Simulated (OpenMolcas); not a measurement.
**H2S (hydrogen sulfide): a chain of runs**

Aim: a single-point energy (HF/ANO-R0), then a single-point energy (CASSCF(2,2)/ANO-R1), then the energy along one coordinate (CASPT2(2,2)/ANO-R1), then an energy scan (SC-NEVPT2(2,2)/ANO-R1), then the energy along one coordinate (MC-PDFT[tPBE](2,2)/ANO-R1) of H2S (hydrogen sulfide). 

The results are computed with OpenMolcas 26.06.

**1. The structure to begin with**

H2S has 3 atoms, charge 0, and is taken as a singlet. SMILES: `S`. The coordinates come from a PBE0-D4/def2-TZVP relaxation.

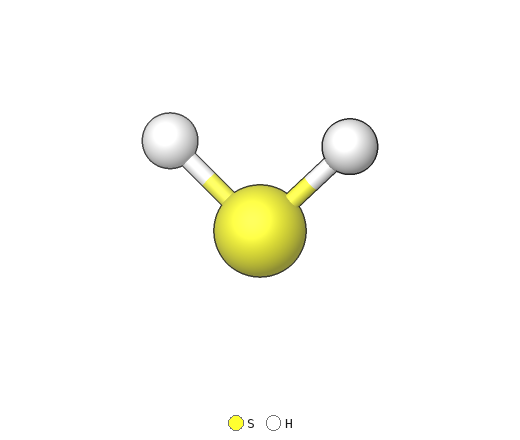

Viewed from a chosen angle; sulfur yellow, hydrogen white.

**2. A single-point energy at HF/ANO-R0 (sfX2C) (run 1)**

Contents of geom.xyz:

```xyz
3

S      0.495500    -0.280600     0.243900
H      0.097900     0.997700     0.162400
H     -0.593400    -0.717100    -0.406300
```

Contents of step1.inp:

```
&GATEWAY
 Coord=geom.xyz
 Basis=ANO-R0
 Group=NoSym

&SEWARD

&SCF
 PrOrbitals=0

&LOCALISATION
 Occupied
 Freeze
 Pipek-Mezey

&LOCALISATION
 FileOrb=$Project.LocOrb
 Virtual
 Pipek-Mezey
```

Started as:

```console
$ export MOLCAS_MEM=1860
$ pymolcas step1.inp > step1.log
```

The program printed, shortened:

```text
--- Start Module: gateway ---
[...]
--- Stop Module: gateway /rc=_RC_ALL_IS_WELL_ ---
[...]
      Basis functions           11
[...]
       Convergence after   8 Iterations
[...]
::    Total SCF energy                               -399.5357719520
[...]
      Total spin, S                                     0.0000000000
[...]
      Total electronic charge=   18.000000
      Total            charge=   -0.000000
[...]
      Dipole Moment (debye):
      Origin of the operator (angstrom)=    0.4514   -0.2556    0.2222
                   X= -1.0750E+00               Y=  6.0893E-01               Z= -5.2913E-01           Total=  1.3440E+00
      Quadrupole Moment (debye*angstrom):
[...]
--- Start Module: localisation ---
[...]
--- Stop Module: localisation /rc=_RC_ALL_IS_WELL_ ---
--- Start Module: localisation ---
[...]
--- Stop Module: localisation /rc=_RC_ALL_IS_WELL_ ---
[...]
```

Wall time 1.3 s (1 thread of Intel Xeon 6975P-C (Granite Rapids), shared host); peak memory 0.41 GiB.

**3. The energy at CASSCF(2,2)/ANO-R1 (sfX2C) (run 2)**

geom.xyz is that of step 2.

Contents of step2.input:

```
&gateway
 coord=geom.xyz
 basis=ANO-R0
 group=NoSym

&seward

&rasscf
 fileorb=$CurrDir/step1.LocOrb
 alter=2
 1 6 9
 1 10 11
 spin=1
 nactel=2 0 0
 inactive=8
 ras2=2
 orblisting=Nothing
>>> COPY $Project.RunFile RUNFIL1
>>> COPY $Project.RasOrb INPORB

&gateway
 coord=geom.xyz
 basis=ANO-R1
 group=NoSym

&seward
>>> COPY $Project.RunFile RUNFIL2

&expbas

&rasscf
 fileorb=$Project.ExpOrb
 spin=1
 nactel=2 0 0
 inactive=8
 ras2=2
 orblisting=Nothing
```

Started as:

```console
$ export MOLCAS_MEM=1860
$ pymolcas step2.input > step2.log
```

The program printed, shortened:

```text
--- Start Module: gateway ---
[...]
      Basis functions           11
[...]
      Number of active orbitals                  2
[...]
      Spin quantum number                      0.0
[...]
      Active orbitals                            2
[...]
      Number of CSFs                             3
[...]
      Number of root(s) required                 1
[...]
      Convergence after 13 iterations
[...]
      printout of CI-coefficients larger than  0.05 for root  1
      energy=    -399.545150
      conf/sym  11     Coeff  Weight
             1  20   0.99471 0.98945
             3  02  -0.10270 0.01055
      Natural orbitals and occupation numbers for root  1
      sym 1:   1.978907   0.021093
      ************************************************************************************************************************
      *                                                    Final results                                                     *
[...]
::    RASSCF root number  1 Total energy:   -399.54514996
[...]
      Basis functions           28
[...]
      Convergence after 15 iterations
[...]
::    RASSCF root number  1 Total energy:   -399.80818487
[...]
      Total electronic charge=   18.000000
      Total            charge=   -0.000000
[...]
```

Wall time 2.7 s (1 thread of Intel Xeon 6975P-C (Granite Rapids), shared host); peak memory 0.41 GiB.

**4. An energy scan at CASPT2(2,2)/ANO-R1 (sfX2C, ipea shift 0.25 Eh, pt2 variant SS) (run 3)**

Contents of step3.input:

```
>>> COPY $CurrDir/step2.RasOrb $Project.RasOrb
>>> ForEach K in (1, 2, 3, 4, 5, 6, 7, 8, 9)
&GATEWAY
Coord=$CurrDir/point$K.xyz
Basis=ANO-R1
Group=NoSym
&SEWARD
&RASSCF
FileOrb=$Project.RasOrb
Spin=1
Nactel=2 0 0
Inactive=8
Ras2=2
OrbListing=Nothing
&CASPT2
Imaginary=0.2
Frozen=5
>>> EndDo
```

Started as:

```console
$ export MOLCAS_MEM=1860
$ pymolcas step3.input > step3.log
```

The program printed:

```text
--- Start Module: gateway ---

                                              &GATEWAY

                       available to each process: 1.9 GB of memory, 1 thread

++    Symmetry information:
      ---------------------

                    Character Table for C1

                             E
                    a        1  x, y, xy, Rz, z, xz, Ry, yz, Rx, I
--

++    Basis set information:
      ----------------------

      Basis set label: S.ANO-R...4S3P1D.

      Electronic valence basis set:
      ------------------
      Associated Effective Charge  16.000000 au
      Associated Actual Charge     16.000000 au
      Nuclear Model: Finite nucleus - Gaussian distribution
        Gaussian exponent, Xi/bohr**(-2):  4.04080E+08

      Shell  nPrim  nBasis  Cartesian Spherical Contaminant
         s      17       4        X
         p      11       3        X
         d       7       1                 X

      Basis set label: H.ANO-R...2S1P.

      Electronic valence basis set:
      ------------------
      Associated Effective Charge   1.000000 au
      Associated Actual Charge      1.000000 au
      Nuclear Model: Finite nucleus - Gaussian distribution
        Gaussian exponent, Xi/bohr**(-2):  2.12482E+09

      Shell  nPrim  nBasis  Cartesian Spherical Contaminant
         s       7       2        X
         p       4       1        X
--

++    Molecular structure info:
      -------------------------

                    ************************************************
                    **** Cartesian Coordinates / bohr, angstrom ****
                    ************************************************

     Center  Label                x              y              z                     x              y              z
        1      S1               0.861186      -0.288573       0.445495              0.455720      -0.152706       0.235746
        2      H2               0.185004       1.885380       0.306892              0.097900       0.997700       0.162400
        3      H3              -1.196537      -1.113438      -0.783205             -0.633180      -0.589206      -0.414454

                    ***************************************
                    *    InterNuclear Distances / bohr    *
                    ***************************************

               1 S1            2 H2            3 H3
    1 S1       0.000000
    2 H2       2.280899        0.000000
    3 H3       2.534626        3.477049        0.000000

                    *******************************************
                    *    InterNuclear Distances / angstrom    *
                    *******************************************

               1 S1            2 H2            3 H3
    1 S1       0.000000
    2 H2       1.207000        0.000000
    3 H3       1.341266        1.839975        0.000000

                    **************************************
                    *    Valence Bond Angles / degree    *
                    **************************************
                          Atom centers                 Phi
                      2 H2       1 S1       3 H3        92.30
--

            Nuclear Potential Energy             13.61494548 au

--- Stop Module: gateway /rc=_RC_ALL_IS_WELL_ ---

--- Start Module: seward ---

                                              &SEWARD

                       available to each process: 1.9 GB of memory, 1 thread

               SEWARD will generate:
                  Multipole Moment integrals up to order  2
                  Kinetic Energy integrals
                  Nuclear Attraction integrals (finite nuclei - Gaussian type)
                  One-Electron Hamiltonian integrals
                  Velocity integrals
                  Relativistic X2C integrals
                  Orbital angular momentum around (  0.7801  -0.2486   0.4050 )
                  Velocity quadrupole around (  0.7801  -0.2486   0.4050 )
                  Atomic mean-field integrals
                  Two-Electron Repulsion integrals

                   Integrals are discarded if absolute value <: 1.00E-14
                   Integral cutoff threshold is set to       <: 1.00E-16

            Nuclear Potential Energy             13.61494548 au

      Basis set specifications :
      Symmetry species         a
      Basis functions           28

--- Stop Module: seward /rc=_RC_ALL_IS_WELL_ ---

--- Start Module: rasscf ---

                                              &RASSCF

                       available to each process: 1.9 GB of memory, 1 thread

      Header of the ONEINT file:
      --------------------------

      OrdInt status: non-squared

      Cartesian coordinates in angstrom:
      -----------------------------------------------------
      No.  Label        X            Y            Z
      -----------------------------------------------------
       1   S1         0.45572000  -0.15270600   0.23574600
       2   H2         0.09790000   0.99770000   0.16240000
       3   H3        -0.63318000  -0.58920600  -0.41445400
      -----------------------------------------------------
      Nuclear repulsion energy =   13.61494548

++    Wave function specifications:
      -----------------------------

      Number of closed shell electrons          16
      Number of electrons in active shells       2
      Max number of holes in RAS1 space          0
      Max nr of electrons in RAS3 space          0
      Number of inactive orbitals                8
      Number of active orbitals                  2
      Number of secondary orbitals              18
      Spin quantum number                      0.0
      State symmetry                             1
--

[... 63 lines left out ...]
      Convergence after 12 iterations
[... 12 lines left out ...]
      conf/sym  11     Coeff  Weight
[... 14 lines left out ...]
      RASSCF energy for state  1                   -399.79446459
[... 42 lines left out ...]
      Dipole Moment (debye):
[... 102 lines left out ...]
      Imaginary shift                            0.20
[... 51 lines left out ...]
      Total energy:            -399.9265557879
[... 238 lines left out ...]
                                         RASSCF iterations: Energy and convergence statistics
[... 21 lines left out ...]
      energy=    -399.808182
[... 11 lines left out ...]
++    Final optimization conditions:
[... 17 lines left out ...]
      Von Neumann Entropy (Root   1) =  0.08520
[... 89 lines left out ...]
 ###    WARNING: User changed nr of frozen orbitals.                         ###
[... 89 lines left out ...]
      Reference energy:        -399.8081821630
[... 173 lines left out ...]
      Nuclear repulsion energy =   12.31308961
[... 89 lines left out ...]
      printout of CI-coefficients larger than  0.05 for root  1
[... 9 lines left out ...]
      *                                                    Final results                                                     *
[... 19 lines left out ...]
::    RASSCF root number  1 Total energy:   -399.80280648
[... 79 lines left out ...]
      Spin density orbitals for root   1 are written to the SPDORB.1 file
[... 97 lines left out ...]
  FINAL CASPT2 RESULT:
[... 30 lines left out ...]
::    CASPT2 Root  1     Total energy:   -399.93297238
[... 225 lines left out ...]
      Note: transformation to natural orbitals
[... 8 lines left out ...]
      Natural orbitals and occupation numbers for root  1
[... 20 lines left out ...]
      Final state energy(ies):
[... 81 lines left out ...]
      Natural orbitals for root   1 are written to the RASORB.1 file
[... 71 lines left out ...]
 Compute H0 matrices for state    1
[... 33 lines left out ...]
      Reference weight:           0.94499
[... 240 lines left out ...]
      Convergence after 11 iterations
[... 12 lines left out ...]
      conf/sym  11     Coeff  Weight
[... 14 lines left out ...]
      RASSCF energy for state  1                   -399.74421720
[... 42 lines left out ...]
      Dipole Moment (debye):
[... 102 lines left out ...]
      Imaginary shift                            0.20
[... 49 lines left out ...]
      Total energy:            -399.8701533430
[... 232 lines left out ...]
                                         RASSCF iterations: Energy and convergence statistics
[... 21 lines left out ...]
      energy=    -399.710150
[... 11 lines left out ...]
++    Final optimization conditions:
[... 17 lines left out ...]
      Von Neumann Entropy (Root   1) =  0.57773
[... 89 lines left out ...]
 ###    WARNING: User changed nr of frozen orbitals.                         ###
[... 86 lines left out ...]
      Reference energy:        -399.7101500088
[... 167 lines left out ...]
      Nuclear repulsion energy =    9.64318799
[... 89 lines left out ...]
      printout of CI-coefficients larger than  0.05 for root  1
[... 9 lines left out ...]
      *                                                    Final results                                                     *
[... 19 lines left out ...]
::    RASSCF root number  1 Total energy:   -399.68836317
[... 79 lines left out ...]
      Spin density orbitals for root   1 are written to the SPDORB.1 file
[... 95 lines left out ...]
  FINAL CASPT2 RESULT:
[... 30 lines left out ...]
::    CASPT2 Root  1     Total energy:   -399.80900543
[... 225 lines left out ...]
      Note: transformation to natural orbitals
[... 8 lines left out ...]
      Natural orbitals and occupation numbers for root  1
[... 20 lines left out ...]
      Final state energy(ies):
[... 81 lines left out ...]
      Natural orbitals for root   1 are written to the RASORB.1 file
[... 71 lines left out ...]
 Compute H0 matrices for state    1
[... 31 lines left out ...]
      Reference weight:           0.94727
[... 240 lines left out ...]
      Convergence after 10 iterations
[... 12 lines left out ...]
      conf/sym  11     Coeff  Weight
[... 14 lines left out ...]
      RASSCF energy for state  1                   -399.67588265
[... 42 lines left out ...]
      Dipole Moment (debye):
[... 11 lines left out ...]
      LoProp population analysis for root number:  1
      -----------------------------------------------

++    LoProp analysis:
      ----------------

++    Static properties:
      ------------------

      LoProp Charges per center

                   S1       H2       H3
      Nuclear     16.0000   1.0000   1.0000
      Electronic -16.1860  -1.0019  -0.8121

      Total       -0.1860  -0.0019   0.1879
--

      Natural Bond Order analysis for root number:  1

++    Natural Bond Order analysis
      ---------------------------
      Based on LoProp computed density
      -------------------------------------------------------------------------------------
      Atom A       Atom B       Bond Order
      -------------------------------------------------------------------------------------
      NBO located      0.998 non-bonded electrons on atom S1
      NBO located      1.000 non-bonded electrons on atom S1
      NBO located      1.000 non-bonded electrons on atom S1
      NBO located      1.000 non-bonded electrons on atom S1
      NBO located      1.000 non-bonded electrons on atom S1
      The remaining    4.378 electrons are to be considered as diffuse
--

--

      Average orbitals are written to the RASORB file
      Natural orbitals for root   1 are written to the RASORB.1 file
      Spin density orbitals for root   1 are written to the SPDORB.1 file

--- Stop Module: rasscf /rc=_RC_ALL_IS_WELL_ ---

--- Start Module: caspt2 ---

                                              &CASPT2

                       available to each process: 1.9 GB of memory, 1 thread

 ###############################################################################
 ###    WARNING: User changed nr of frozen orbitals.                         ###
 ###############################################################################

++    Wave function specifications:
      -----------------------------

      Number of closed shell electrons           6
      Number of electrons in active shells       2
      Max number of holes in RAS1 space          0
      Max number of electrons in RAS3 space      0
      Number of inactive orbitals                3
      Number of active orbitals                  2
      Number of secondary orbitals              18
      Spin quantum number                      0.0
      State symmetry                             1
      Number of CSFs                             3
      Number of CASSCF root(s) available         1
      CASPT2 state passed to geometry opt.       1
      A file JOBMIX will be created
      This is a CASSCF or RASSCF reference function
--

++    Orbital specifications:
      -----------------------

      Symmetry species                           1
                                                 a
      Frozen orbitals                            5
      Inactive orbitals                          3
      Active orbitals                            2
      Secondary orbitals                        18
      Deleted orbitals                           0
      Number of basis functions                 28
--

++    CASPT2 specifications:
      ----------------------

      Type of calculation                        SS-CASPT2
      Fock operator                              state-specific
      IPEA shift                                 0.25
      Real shift                                 0.00
      Imaginary shift                            0.20
      The input orbitals will be transformed to quasi-canonical
--

--------------------------------------------------------------------------------
 Estimated memory requirements:
  POLY3 :                   250070
  RHS:                      253113
  SIGMA :                   254104
  PRPCTL:                        0
 Available workspace:    232491066

++ CASPT2 computation for group   1

********************************************************************************
 Multi-State initialization phase begins for group   1
--------------------------------------------------------------------------------
********************************************************************************
 Compute H0 matrices for state    1
--------------------------------------------------------------------------------
--------------------------------------------------------------------------------
 H0 matrices have been computed.

********************************************************************************
  CASPT2 EQUATION SOLUTION
--------------------------------------------------------------------------------

  Total nr of CASPT2 parameters:
   Before reduction:        5040
   After  reduction:        4188

 Variance of |WF0>:       0.2666014879

 The contributions to the second order correlation energy in atomic units.
-----------------------------------------------------------------------------------------------------------------------------
  IT.      VJTU        VJTI        ATVX        AIVX        VJAI        BVAT        BJAT        BJAI        TOTAL       RNORM
-----------------------------------------------------------------------------------------------------------------------------
   1    -0.000000   -0.000016   -0.000000   -0.007922   -0.008934   -0.000036   -0.026567   -0.074102   -0.117578    0.000456
   2    -0.000000   -0.000017   -0.000000   -0.007948   -0.008936   -0.000036   -0.026573   -0.074102   -0.117611    0.000023
   3    -0.000000   -0.000017   -0.000000   -0.007948   -0.008936   -0.000036   -0.026573   -0.074102   -0.117611    0.000003
-----------------------------------------------------------------------------------------------------------------------------

  FINAL CASPT2 RESULT:

      Reference energy:        -399.6758826527
      E2 (Non-variational):      -0.1176113360
      Shift correction:          -0.0011165363
      E2 (Variational):          -0.1187278722
      Total energy:            -399.7946105250
      Residual norm:              0.0000003912
      Reference weight:           0.94747

      Contributions to the CASPT2 correlation energy
      Active & Virtual Only:         -0.0000358570
      One Inactive Excited:          -0.0345207286
      Two Inactive Excited:          -0.0830547503

++ Denominators, etc.
--------------------------------------------------------------------------------------------------------------
 Report on small energy denominators, large coefficients, and large energy contributions.
CASE  SYMM ACTIVE-MIX  NON-ACTIVE INDICES          DENOMINATOR     RHS VALUE       COEFFICIENT     CONTRIBUTION
VJTU     1  Mu1.0001  In1.008                       0.25949653     -0.00000000      0.00000000     -0.00000000
VJTU     1  Mu1.0002  In1.008                       0.29451644      0.00000000     -0.00000000     -0.00000000
AIVX     1  Mu1.0003  In1.006 Se1.013               1.45102227     -0.03713738      0.02502934     -0.00092952
[... 19 lines of this table left out ...]
BJAIM    1  Se1.015 In1.007 Se1.018 In1.008         2.12398506     -0.06444705      0.03007049     -0.00193795
--

   (Skipping property calculation,
    use PROP keyword to activate)
--

  Total CASPT2 energies:
::    CASPT2 Root  1     Total energy:   -399.79461052

  A NEW JOBIPH FILE NAMED 'JOBMIX' IS PREPARED.
********************************************************************************
--- Stop Module: caspt2 /rc=_RC_ALL_IS_WELL_ ---

>>> END FOREACH

.##################.
.# Happy landing! #.
.##################.

    Timing: Wall=12.34 User=9.15 System=3.07
```

It took 13 s on 1 thread of Intel Xeon 6975P-C (Granite Rapids), shared host; peak memory 0.41 GiB.

The scan, from its lowest point:

| H2–S1 (Å) | energy (kJ/mol) |
| --- | --- |
| 1.207 | 33.6 |
| 1.341 | 0.0 |
| 1.475 | 16.8 |
| 1.676 | 81.7 |
| 1.945 | 181.7 |
| 2.280 | 278.7 |
| 2.682 | 342.2 |
| 3.219 | 371.9 |
| 4.024 | 380.0 |

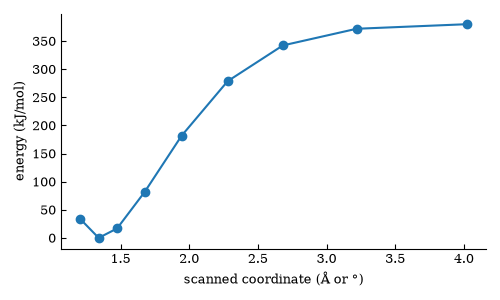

Energy along the scan.

[end of part 1 of 3]
